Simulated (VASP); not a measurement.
**MgS in VASP: how settings move the PBE single point**

The PBE single point of MgS built on the zincblende prototype, strained and with displaced atoms is repeated with altered inputs. Which of them can be trusted? This is a trial cell built on a prototype, not taken from a measured structure, and it needn't be the compound's ground state.

Program: VASP 6.6.1. PAW datasets, plane waves. The calculation is spin-unpolarised, and the structure need not be a phase that has been made.

## (1) The cell

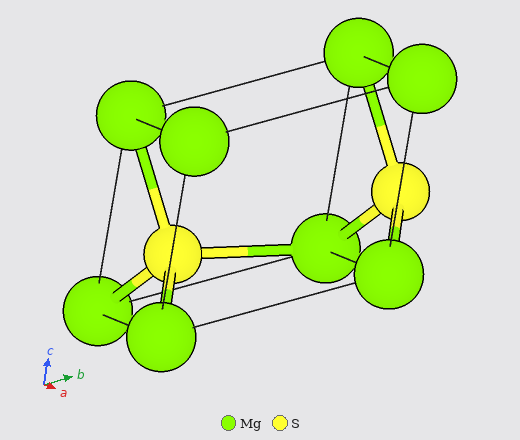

The cell seen slightly off an axis (magnesium green, sulfur yellow). 1×2×1 cells are drawn.

As a file:

```xyz
2
Lattice="0.0759 2.8671 2.8867 2.9280 0.0256 2.9370 2.8994 2.8888 0.0542" Properties=species:S:1:pos:R:3 pbc="T T T"
Mg    3.0120    5.7276    2.9808
S     1.4380    1.4597    1.4515
```

## (2) Reference

The input, INCAR:

```
ENCUT = 520.000000
SIGMA = 0.020000
EDIFF = 1.00e-07
GGA = PE
PREC = Accurate
IBRION = -1
ISIF = 2
ISMEAR = -1
NBANDS = 11
NELM = 120
NSW = 0
LASPH = .TRUE.
LCHARG = .FALSE.
LWAVE = .FALSE.
LREAL = .FALSE.
```

The input, KPOINTS:

```
KPOINTS created by Atomic Simulation Environment
0
Gamma
6 6 6
0 0 0
```

The input, POSCAR:

```
Mg S
 1.0000000000000000
     0.0759000000000000    2.8671000000000002    2.8866999999999998
     2.9279999999999999    0.0256000000000000    2.9369999999999998
     2.8994000000000000    2.8887999999999998    0.0542000000000000
 Mg  S
   1   1
Cartesian
  3.0120085500000000  5.7275730100000004  2.9807714500000002
  1.4379597899999998  1.4596657500000001  1.4514919700000000
```

Potentials: the recommended PBE PAW datasets, 8 valence electrons.

The run is started by

```
mpirun -np 1 vasp_std
```

The closing lines of the self-consistent loop in OSZICAR:

```text
DAV:  12    -0.842979051863E+01   -0.26037E-05   -0.52997E-06  2824   0.119E-02    0.206E-02
DAV:  13    -0.842979066687E+01   -0.14824E-06   -0.17773E-06  2953   0.574E-03    0.677E-03
DAV:  14    -0.842979057391E+01    0.92960E-07   -0.14545E-07  2834   0.195E-03
   1 F= -.84297906E+01 E0= -.84297906E+01  d E =-.210280E-10
```

Run time: 23 s. Hardware: 1 MPI rank of Intel Xeon 6975P-C, shared host; peak memory 0.21 GiB.

It gives: energy (σ→0) -8.4298 eV, pressure -1.25 GPa, gap on the mesh 3.08 eV.

## (3) Altered input 1

INCAR: that of step 2 with these lines changed.

```diff
@@ -8,4 +8,2 @@
 ISMEAR = -1
-NBANDS = 11
-NELM = 120
 NSW = 0
@@ -15 +13,4 @@
 LREAL = .FALSE.
+NBANDS = 16
+AMIX = 0.6
+NELM = 64
```

KPOINTS is that of step 2.

POSCAR is that of step 2.

The run is started by

```
mpirun -np 1 vasp_std
```

Printed to the terminal (iteration lines stand in OSZICAR):

```text
POSCAR found type information on POSCAR MgS
 POSCAR found :  2 types and       2 ions
 LDA part: xc-table for (Slater+PW92), standard interpolation
 POSCAR, INCAR and KPOINTS ok, starting setup
 FFT: planning ... GRIDC
 FFT: planning ... GRID_SOFT
 FFT: planning ... GRID
 WAVECAR not read
 entering main loop
```

OSZICAR:

```text
N       E                     dE             d eps       ncg     rms          rms(c)
DAV:   1     0.235701470425E+02    0.23570E+02   -0.31184E+03  3632   0.387E+02
DAV:   2    -0.725224178462E+01   -0.30822E+02   -0.29094E+02  4864   0.816E+01
DAV:   3    -0.895589807270E+01   -0.17037E+01   -0.17012E+01  4584   0.192E+01
DAV:   4    -0.896739030143E+01   -0.11492E-01   -0.11492E-01  4616   0.181E+00
DAV:   5    -0.896753414472E+01   -0.14384E-03   -0.14384E-03  4664   0.199E-01    0.396E+00
DAV:   6    -0.841124525573E+01    0.55629E+00   -0.22991E+00  4592   0.427E+00    0.314E+00
DAV:   7    -0.842471025844E+01   -0.13465E-01   -0.74883E-02  4168   0.113E+00    0.216E+00
DAV:   8    -0.843057352199E+01   -0.58633E-02   -0.20122E-02  4504   0.660E-01    0.119E+00
DAV:   9    -0.842970978268E+01    0.86374E-03   -0.28014E-03  4432   0.199E-01    0.157E-01
DAV:  10    -0.842978419302E+01   -0.74410E-04   -0.22302E-04  4624   0.601E-02    0.264E-02
DAV:  11    -0.842979034080E+01   -0.61478E-05   -0.86424E-06  4960   0.106E-02    0.156E-02
DAV:  12    -0.842979055884E+01   -0.21804E-06   -0.10113E-06  4544   0.387E-03    0.993E-04
DAV:  13    -0.842979059240E+01   -0.33565E-07   -0.22574E-08  4880   0.639E-04
   1 F= -.84297906E+01 E0= -.84297906E+01  d E =-.160315E-11
```

Parts of OUTCAR:

```text
k-points           NKPTS =    112   k-points in BZ     NKDIM =    112   number of bands    NBANDS=     16

   NELECT =       8.0000    total number of electrons

   dimension x,y,z NGX =    30 NGY =   32 NGZ =   30
   dimension x,y,z NGXF=    60 NGYF=   64 NGZF=   60

  energy-cutoff  :      520.00
  volume of cell :       47.52
      direct lattice vectors                 reciprocal lattice vectors
     0.075900000  2.867100000  2.886700000    -0.178519751  0.175864417  0.176439803
     2.928000000  0.025600000  2.937000000     0.172220836 -0.176048429  0.170324900
     2.899400000  2.888800000  0.054200000     0.175652563  0.173181241 -0.176623815

 k-points in reciprocal lattice and weights: KPOINTS created by Atomic Simulation Env
   0.00000000  0.00000000  0.00000000       0.005
   0.16666667  0.00000000  0.00000000       0.009
   0.33333333 -0.00000000  0.00000000       0.009
   0.50000000 -0.00000000  0.00000000       0.005
   0.00000000  0.16666667 -0.00000000       0.009
   0.16666667  0.16666667  0.00000000       0.009
   0.33333333  0.16666667  0.00000000       0.009
   0.50000000  0.16666667  0.00000000       0.009
[... 104 more k-points ...]

 E-fermi :   1.3538

 k-point     1 :       0.0000    0.0000    0.0000
  band No.  band energies     occupation
      1     -10.3411      2.00000
      2       0.6474      2.00000
      3       0.7793      2.00000
      4       0.9185      2.00000
      5       3.9985      0.00000
      6       8.3683      0.00000
      7       8.6286      0.00000
      8       8.8888      0.00000
      9      11.4874      0.00000
     10      11.5835      0.00000
     11      14.0082      0.00000
     12      14.2642      0.00000
     13      14.5655      0.00000
     14      14.6720      0.00000
     15      17.7512      0.00000
     16      24.5571      0.00000

 k-point     2 :       0.1667    0.0000    0.0000
  band No.  band energies     occupation
      1     -10.1942      2.00000
      2      -0.2482      2.00000
      3       0.5857      2.00000
      4       0.7912      2.00000
      5       4.9560      0.00000
      6       8.4795      0.00000
      7       8.6911      0.00000
      8       8.9516      0.00000
      9      10.7783      0.00000
     10      10.9026      0.00000
     11      13.2973      0.00000
     12      15.7266      0.00000
     13      16.0362      0.00000
     14      16.3411      0.00000
     15      19.7741      0.00000
     16      21.7530      0.00000

 k-point     3 :       0.3333   -0.0000    0.0000
  band No.  band energies     occupation
      1      -9.8675      2.00000
      2      -1.6323      2.00000
      3       0.4194      2.00000
      4       0.6074      2.00000
      5       5.6456      0.00000
      6       8.4046      0.00000
      7       8.6918      0.00000
      8       8.8301      0.00000
      9      11.5981      0.00000
     10      11.8992      0.00000
     11      12.5952      0.00000
     12      17.3723      0.00000
     13      17.7855      0.00000
     14      17.9951      0.00000
     15      19.7019      0.00000
     16      20.0125      0.00000

[... the tables of k-points 4 to 112 left out ...]

  Total       -0.3841182     -0.3461992     -0.3790051     -0.0515846      0.2928364     -0.6670521
  in kB      -12.9512392    -11.6727332    -12.7788413     -1.7392695      9.8735096    -22.4908691
  external PRESSURE =     -12.4676046 kB  Pullay stress =       0.0000000 kB

 POSITION                                       TOTAL-FORCE (eV/Angst)
 -----------------------------------------------------------------------------------
      3.01201      5.72757      2.98077        -0.310582      0.337804     -0.105152
      1.43796      1.45967      1.45149         0.310582     -0.337804      0.105152
 -----------------------------------------------------------------------------------
    total drift:                                0.000140     -0.000266      0.000136

  FREE ENERGIE OF THE ION-ELECTRON SYSTEM (eV)
  ---------------------------------------------------
  free  energy   TOTEN  =        -8.4297905924 eV

  energy  without entropy=       -8.4297905924  energy(sigma->0) =       -8.42979059
```

Wall time 30 s (1 MPI rank of Intel Xeon 6975P-C, shared host); peak memory 0.22 GiB.

Changed: NBANDS = 16, AMIX = 0.6, NELM = 64. The run ends normally. Against the reference the energy moves by less than 0.1 meV/atom.

## (4) Altered input 2

The input, INCAR:

```
ENCUT = 520.000000
EDIFF = 1.00e-07
GGA = PE
PREC = Accurate
IBRION = -1
ISIF = 2
NBANDS = 11
NSW = 0
LASPH = .TRUE.
LCHARG = .FALSE.
LWAVE = .FALSE.
LREAL = .FALSE.
ISMEAR = 1
SIGMA = 0.005
NELM = 86
```

KPOINTS is that of step 2.

POSCAR is that of step 2.

The run is started by

```
mpirun -np 1 vasp_std
```

Printed to the terminal (iteration lines stand in OSZICAR):

```text
POSCAR found type information on POSCAR MgS
 POSCAR found :  2 types and       2 ions
 LDA part: xc-table for (Slater+PW92), standard interpolation
 POSCAR, INCAR and KPOINTS ok, starting setup
 FFT: planning ... GRIDC
 FFT: planning ... GRID_SOFT
 FFT: planning ... GRID
 WAVECAR not read
 entering main loop
```

OSZICAR:

```text
N       E                     dE             d eps       ncg     rms          rms(c)
DAV:   1     0.245378162483E+02    0.24538E+02   -0.33708E+03  2496   0.570E+02
DAV:   2    -0.695925886134E+01   -0.31497E+02   -0.30057E+02  3040   0.989E+01
DAV:   3    -0.895015466792E+01   -0.19909E+01   -0.19877E+01  3046   0.269E+01
DAV:   4    -0.896732574263E+01   -0.17171E-01   -0.17170E-01  3028   0.301E+00
DAV:   5    -0.896753331195E+01   -0.20757E-03   -0.20622E-03  3116   0.321E-01    0.396E+00
DAV:   6    -0.845689302844E+01    0.51064E+00   -0.13200E+00  2737   0.419E+00    0.299E+00
DAV:   7    -0.842274233218E+01    0.34151E-01   -0.26972E-01  2971   0.209E+00    0.235E+00
DAV:   8    -0.843056078242E+01   -0.78185E-02   -0.25643E-02  2710   0.958E-01    0.134E+00
DAV:   9    -0.842955068627E+01    0.10101E-02   -0.26630E-03  2848   0.252E-01    0.459E-01
DAV:  10    -0.842977697715E+01   -0.22629E-03   -0.77590E-04  2773   0.129E-01    0.857E-02
DAV:  11    -0.842978657270E+01   -0.95955E-05   -0.52964E-05  3005   0.304E-02    0.549E-02
DAV:  12    -0.842978917651E+01   -0.26038E-05   -0.52997E-06  2824   0.119E-02    0.206E-02
DAV:  13    -0.842978932473E+01   -0.14822E-06   -0.17773E-06  2953   0.574E-03    0.677E-03
DAV:  14    -0.842978923174E+01    0.92988E-07   -0.14545E-07  2834   0.195E-03
   1 F= -.84297892E+01 E0= -.84297897E+01  d E =0.134211E-05
```

Parts of OUTCAR:

```text
k-points           NKPTS =    112   k-points in BZ     NKDIM =    112   number of bands    NBANDS=     11

   NELECT =       8.0000    total number of electrons

   dimension x,y,z NGX =    30 NGY =   32 NGZ =   30
   dimension x,y,z NGXF=    60 NGYF=   64 NGZF=   60

  energy-cutoff  :      520.00
  volume of cell :       47.52
      direct lattice vectors                 reciprocal lattice vectors
     0.075900000  2.867100000  2.886700000    -0.178519751  0.175864417  0.176439803
     2.928000000  0.025600000  2.937000000     0.172220836 -0.176048429  0.170324900
     2.899400000  2.888800000  0.054200000     0.175652563  0.173181241 -0.176623815

 k-points in reciprocal lattice and weights: KPOINTS created by Atomic Simulation Env
   0.00000000  0.00000000  0.00000000       0.005
   0.16666667  0.00000000  0.00000000       0.009
   0.33333333 -0.00000000  0.00000000       0.009
   0.50000000 -0.00000000  0.00000000       0.005
   0.00000000  0.16666667 -0.00000000       0.009
   0.16666667  0.16666667  0.00000000       0.009
   0.33333333  0.16666667  0.00000000       0.009
   0.50000000  0.16666667  0.00000000       0.009
[... 104 more k-points ...]

 E-fermi :   0.9227

 k-point     1 :       0.0000    0.0000    0.0000
  band No.  band energies     occupation
      1     -10.3411      2.00000
      2       0.6474      2.00000
      3       0.7793      2.00000
      4       0.9185      2.00000
      5       3.9985      0.00000
      6       8.3684      0.00000
      7       8.6286      0.00000
      8       8.8888      0.00000
      9      11.4874      0.00000
     10      11.5835      0.00000
     11      14.0082      0.00000

 k-point     2 :       0.1667    0.0000    0.0000
  band No.  band energies     occupation
      1     -10.1943      2.00000
      2      -0.2482      2.00000
      3       0.5857      2.00000
      4       0.7912      2.00000
      5       4.9560      0.00000
      6       8.4796      0.00000
      7       8.6911      0.00000
      8       8.9517      0.00000
      9      10.7784      0.00000
     10      10.9026      0.00000
     11      13.2973      0.00000

 k-point     3 :       0.3333   -0.0000    0.0000
  band No.  band energies     occupation
      1      -9.8675      2.00000
      2      -1.6323      2.00000
      3       0.4194      2.00000
      4       0.6074      2.00000
      5       5.6456      0.00000
      6       8.4046      0.00000
      7       8.6918      0.00000
      8       8.8301      0.00000
      9      11.5981      0.00000
     10      11.8992      0.00000
     11      12.5953      0.00000

 k-point     4 :       0.5000   -0.0000    0.0000
  band No.  band energies     occupation
      1      -9.6828      2.00000
      2      -2.2133      2.00000
      3       0.3445      2.00000
      4       0.5246      2.00000
      5       5.6304      0.00000
      6       8.1084      0.00000
      7       8.4206      0.00000
      8       9.1705      0.00000
      9      13.2626      0.00000
     10      13.6134      0.00000
     11      13.9528      0.00000

[... the tables of k-points 5 to 112 left out ...]

  Total       -0.3837654     -0.3458829     -0.3786515     -0.0515726      0.2928245     -0.6670412
  in kB      -12.9393437    -11.6620670    -12.7669216     -1.7388647      9.8731091    -22.4905021
  external PRESSURE =     -12.4561108 kB  Pullay stress =       0.0000000 kB

 POSITION                                       TOTAL-FORCE (eV/Angst)
 -----------------------------------------------------------------------------------
      3.01201      5.72757      2.98077        -0.310582      0.337809     -0.105151
      1.43796      1.45967      1.45149         0.310582     -0.337809      0.105151
 -----------------------------------------------------------------------------------
    total drift:                                0.000142     -0.000278      0.000131

  FREE ENERGIE OF THE ION-ELECTRON SYSTEM (eV)
  ---------------------------------------------------
  free  energy   TOTEN  =        -8.4297892317 eV

  energy  without entropy=       -8.4297905739  energy(sigma->0) =       -8.42978968
```

Run time: 23 s. Hardware: 1 MPI rank of Intel Xeon 6975P-C, shared host; peak memory 0.21 GiB.

Changed: ISMEAR = 1, SIGMA = 0.005, NELM = 86. VASP runs to the end. Against the reference the energy moves by less than 0.1 meV/atom.

## (5) All runs together

| run | changed | ending | energy change (meV/atom) | pressure (GPa) | gap on the mesh (eV; negative: overlap) | electronic steps | time | usable |
| --- | --- | --- | --- | --- | --- | --- | --- | --- |
| ref. | – | converged | 0 | -1.2 | 3.08 | 14 | 23 s | yes |
| 1 | NBANDS = 16, AMIX = 0.6, NELM = 64 | converged | 0.0 | -1.2 | 3.08 | 13 | 30 s | yes |
| 2 | ISMEAR = 1, SIGMA = 0.005, NELM = 86 | converged | 0.0 | -1.2 | 3.08 | 14 | 23 s | yes |

**Reading.** Of 2 altered inputs, 2 gave usable results.
